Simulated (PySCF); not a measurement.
**C4H5N (3-butenenitrile): levels of theory compared**

Aim: a comparison of 4 runs (B3LYP/6-31G*, B2PLYP/def2-SVP, BHLYP/def2-SVP, wB97X/def2-SVP) of C4H5N (3-butenenitrile). The job is set up through a Python script.

The calculation is run with PySCF 2.14.0.

1 further run of the same task is left out (set aside as unsound or not needed).

### 1 The system as given

C4H5N: 10 atoms, total charge 0, spin state singlet. As SMILES, `C=CCC#N`. The C1–H6 distance was set to 1.411 Å, away from the relaxed value.

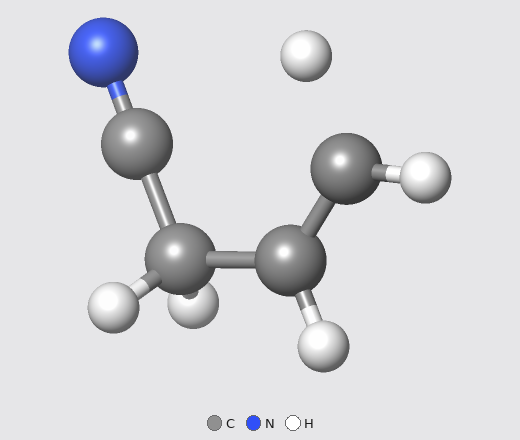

The structure, seen from a chosen angle (carbon grey, nitrogen blue, hydrogen white).

### 2 The energy at B3LYP/6-31G(d) (spherical functions) (run 1)

The input, mol.xyz:

```xyz
10

C     -1.145071    -0.931794    -0.510838
C     -0.346771    -0.980194     0.542262
C      0.704229     0.035206     0.890062
C      0.796329     1.133706    -0.056538
N      0.858629     1.995406    -0.814138
H     -1.078900     0.123300    -1.444900
H     -1.878271    -1.708994    -0.687238
H     -0.418271    -1.804694     1.246062
H      0.509129     0.453506     1.884162
H      1.686729    -0.446294     0.954362
```

The input, job.py:

```python
from pyscf import gto, dft

molecule = gto.Mole()
molecule.atom = 'mol.xyz'
molecule.verbose = 3
molecule.spin = 0
molecule.basis = '6-31g*'
molecule.max_memory = 1860
molecule.build()

mf = dft.RKS(molecule, xc='b3lyp')
mf.conv_tol = 1e-10
mf.grids.level = 5
mf.kernel()
if not mf.converged:
    mf = mf.newton().run(mf.mo_coeff, mf.mo_occ)

e_tot = mf.e_tot
print('Final energy', e_tot)
```

Launch:

```
$ OMP_NUM_THREADS=1 python job.py
```

What it wrote:

```text
converged SCF energy = -210.098755031269
Final energy -210.09875503126875
```

It took 21 s on 1 thread of Intel Xeon at 2.70GHz, shared host; peak memory 0.41 GiB.

### 3 The energy at B2PLYP/def2-SVP (run 2)

The input, calc.py:

```python
from pyscf import gto, dft, mp

system = gto.Mole()
system.atom = [
    ('C', (-1.145071, -0.931794, -0.510838)),
    ('C', (-0.346771, -0.980194, 0.542262)),
    ('C', (0.704229, 0.035206, 0.890062)),
    ('C', (0.796329, 1.133706, -0.056538)),
    ('N', (0.858629, 1.995406, -0.814138)),
    ('H', (-1.078900, 0.123300, -1.444900)),
    ('H', (-1.878271, -1.708994, -0.687238)),
    ('H', (-0.418271, -1.804694, 1.246062)),
    ('H', (0.509129, 0.453506, 1.884162)),
    ('H', (1.686729, -0.446294, 0.954362)),
]
system.max_memory = 1860
system.basis = 'def2-svp'
system.verbose = 4
system.build()

ks = dft.RKS(system)
ks.xc = '0.53*HF + 0.47*B88, 0.73*LYP'
ks.conv_tol = 1e-10
ks.grids.level = 5
ks.kernel()
if not ks.converged:
    ks = ks.newton().run(ks.mo_coeff, ks.mo_occ)

pt = mp.MP2(ks, frozen=5).run()
energy = ks.e_tot + 0.27 * pt.e_corr
print('PT2 part  %.8f' % (0.27 * pt.e_corr))
print(f'total energy: {energy:.8f} hartree')
```

Launch:

```
$ OMP_NUM_THREADS=1 python calc.py
```

What it wrote:

```text
PySCF version 2.14.0

[... 82 lines left out ...]
converged SCF energy = -209.491635426624
[... 1 line left out ...]
******** <class 'pyscf.mp.mp2.RMP2'> ********
nocc = 13, nmo = 90
frozen orbitals 5
E(RMP2) = -210.344916809777  E_corr = -0.853281383153625
E(SCS-RMP2) = -210.332643063461  E_corr = -0.841007636837431
E_corr(same-spin) = -0.211073103400291
E_corr(oppo-spin) = -0.642208279753334
PT2 part  -0.23038597
total energy: -209.72202140 hartree
```

It took 30 s on 1 thread of Intel Xeon at 2.70GHz, shared host; peak memory 0.48 GiB.

Run 3 isn't shown in full; the table further down has it.

### 4 The energy at wB97X/def2-SVP (run 4)

The input, run.py:

```python
from pyscf import gto, dft

mol = gto.M(
    atom='''
C     -2.163871    -1.760835    -0.965344
C     -0.655302    -1.852298     1.024727
C      1.330800     0.066530     1.681973
C      1.504844     2.142394    -0.106841
N      1.622574     3.770771    -1.538498
H     -2.038826     0.233003    -2.730465
H     -3.549418    -3.229531    -1.298692
H     -0.790418    -3.410377     2.354716
H      0.962114     0.857002     3.560550
H      3.187456    -0.843373     1.803483
''',
    spin=0,
    basis='def2-svp',
    verbose=3,
    unit='bohr',
    max_memory=1860,
)

mf = dft.RKS(mol)
mf.xc = 'wb97x'
mf.conv_tol = 1e-10
mf.grids.level = 5
mf.kernel()
if not mf.converged:
    mf = mf.newton().run(mf.mo_coeff, mf.mo_occ)

energy = mf.e_tot
print('E = %.10f Eh' % energy)
```

Launch:

```
$ OMP_NUM_THREADS=1 python run.py
```

What it wrote:

```text
converged SCF energy = -209.889541005781
E = -209.8895410058 Eh
```

Wall time 41 s (1 thread of Intel Xeon at 2.70GHz, shared host); peak memory 0.48 GiB.

### 5 Overview of the runs

```csv
run,level,frozen core orbitals,energy (Eh),dipole moment (D),HOMO energy (eV),LUMO energy (eV),wall time
1,B3LYP/6-31G* (spherical functions),–,-210.098755,3.83,-7.58,0.16,21 s
2,B2PLYP/def2-SVP,5,-209.722021,3.83,-9.00,1.63,30 s
3,BHLYP/def2-SVP,–,-209.813263,3.82,-9.07,1.29,26 s
4,wB97X/def2-SVP,–,-209.889541,3.75,-10.47,2.37,41 s
```

### 6 Outcome

| quantity | value |
| --- | --- |
| run 4: total energy | -209.88954 Eh |
| run 4: dipole moment | 3.75 D |
| run 4: HOMO energy | -10.47 eV |
| run 4: LUMO energy | 2.37 eV |
| run 4: HOMO–LUMO gap | 12.85 eV |

**Reading.** The dipole moment (its size) runs from 3.75 D (wB97X/def2-SVP) to 3.83 D (B3LYP/6-31G*). The two ends differ in method and basis. The HOMO–LUMO gap runs from 7.75 eV (B3LYP/6-31G*) to 12.85 eV (wB97X/def2-SVP). Totals of different functionals can't be ranked against each other. All runs together took 2 min, the longest 41 s.
